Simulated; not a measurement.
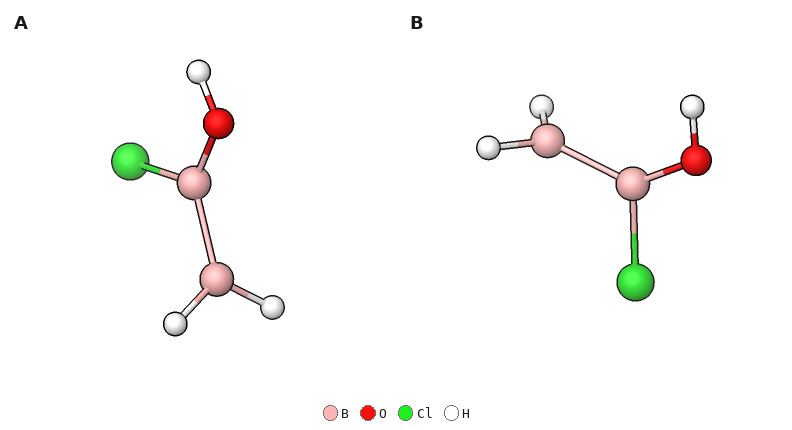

2 stationary structures of one formula. Geometries: PBE0-D4/def2-TZVP. Electronic energies: RHF-CCSD(T) (frozen core)/def2-TZVPP, without zero-point energy. No frequency run is at hand to confirm each as a minimum.

### Rank them by energy, lowest first.

A is lowest (Cs); B lies 0.081 eV above it (Cs).

Give E(B) − E(A) in eV at these levels too: PBE0-D4/def2-TZVPP; r2SCAN-D4/def2-TZVPP; PBE0-D4/def2-TZVP; B3LYP-D4/def2-TZVPP; RHF-CCSD(T) (frozen core)/def2-TZVPP; ωB97M-V/def2-TZVPP; PBE-D4/def2-TZVPP.

```csv
level,E(B) − E(A) (eV)
PBE0-D4/def2-TZVPP,+0.071
r2SCAN-D4/def2-TZVPP,+0.062
PBE0-D4/def2-TZVP,+0.074
B3LYP-D4/def2-TZVPP,+0.076
RHF-CCSD(T) (frozen core)/def2-TZVPP,+0.081
ωB97M-V/def2-TZVPP,+0.078
PBE-D4/def2-TZVPP,+0.057
```

Cost: 14 timed runs behind this (inputs of 7 atoms) needed 2 to 51 s of wall time each (median 4.4 s), on 2 threads of Arm Neoverse V1. The hosts were shared with other jobs. The program was a development build.
